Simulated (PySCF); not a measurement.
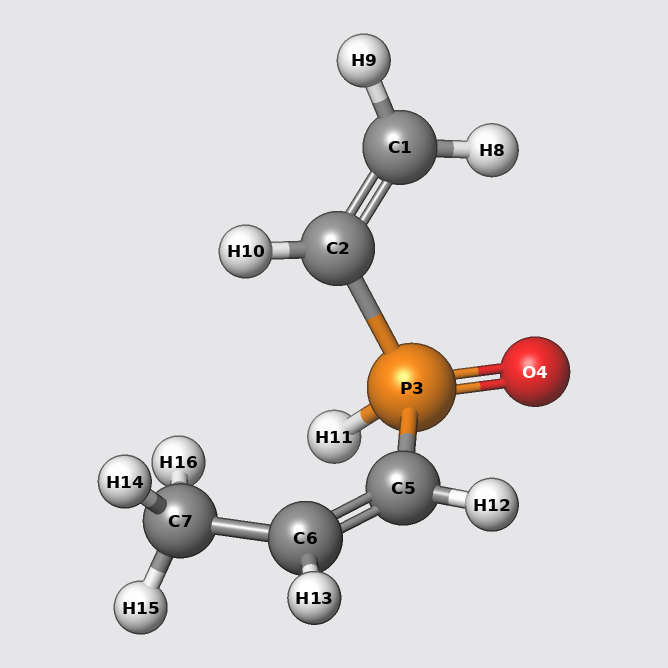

Computed geometry: GFN2-xTB optimisation. No frequency run is at hand to confirm it as a minimum. Properties computed with B3LYP/pcJ-1 indirect spin-spin coupling, non-relativistic, gas phase (PySCF 2.14.0). Isotopes: 13C, 1H, 17O, 31P.

Give the spin–spin coupling constants of these pairs, with the number of bonds between them: C2/P3, P3/C5, C1/P3, P3/H12, P3/H9, P3/C7, P3/H8.

```tsv
pair	bonds apart	J (Hz)
C2, P3	1	78.5
P3, C5	1	91.7
C1, P3	2	1.3
P3, H12	2	13.6
P3, H9	3	41.2
P3, C7	3	14.7
P3, H8	3	26.8
```

The geometry is semi-empirical. Around P such bond lengths and angles can be off by a tenth of an ångström or more and by several degrees, and values that hang on the shape move with them.

Cost: the B3LYP/pcJ-1 indirect spin-spin coupling run behind this (16 atoms in its input) took 3.4 min of wall time on one thread (processor not recorded).
